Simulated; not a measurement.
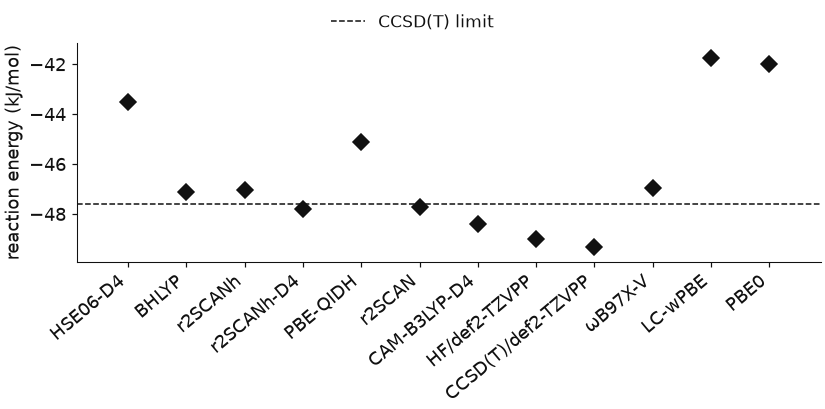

Electronic reaction energy of Si₂NH₇O (N[SiH](O)[SiH3]) + CH₄O (CO) → CH₈O₂Si₂ (CO[SiH](O)[SiH3]) + NH₃ (N) (SMILES in brackets) at several levels (functionals in def2-TZVPP unless a basis is named), isolated molecules at PBE0-D4 triple-zeta geometries, minima by their frequencies, no zero-point or thermal terms. The line is frozen-core CCSD(T) at the basis limit (MP2 extrapolated from triple and quadruple zeta, plus CCSD(T) less MP2 in a smaller set). PBE-QIDH holds a correlation term that converges slowly with the basis, so part of the distance to the limit is basis error. No dispersion term is added to BHLYP, r2SCANh, PBE-QIDH, r2SCAN, LC-wPBE and PBE0. The distance of CCSD(T)/def2-TZVPP to the limit includes basis error.

Question: What range do the values span, the line included?

Answer: From −49.3 kJ/mol (CCSD(T)/def2-TZVPP) to −41.8 kJ/mol (LC-wPBE).

Question: Give the values.

Answer:
```csv
level,kJ/mol,less CCSD(T) limit
HSE06-D4,−43.5,4.1
BHLYP,−47.1,0.5
r2SCANh,−47.0,0.6
r2SCANh-D4,−47.8,−0.2
PBE-QIDH,−45.1,2.5
r2SCAN,−47.7,−0.1
CAM-B3LYP-D4,−48.4,−0.8
HF/def2-TZVPP,−49.0,−1.4
CCSD(T)/def2-TZVPP,−49.3,−1.7
ωB97X-V,−47.0,0.6
LC-wPBE,−41.8,5.8
PBE0,−42.0,5.6
CCSD(T) limit,−47.6,0.0
```

Known limits of this run: one conformer of each flexible molecule.
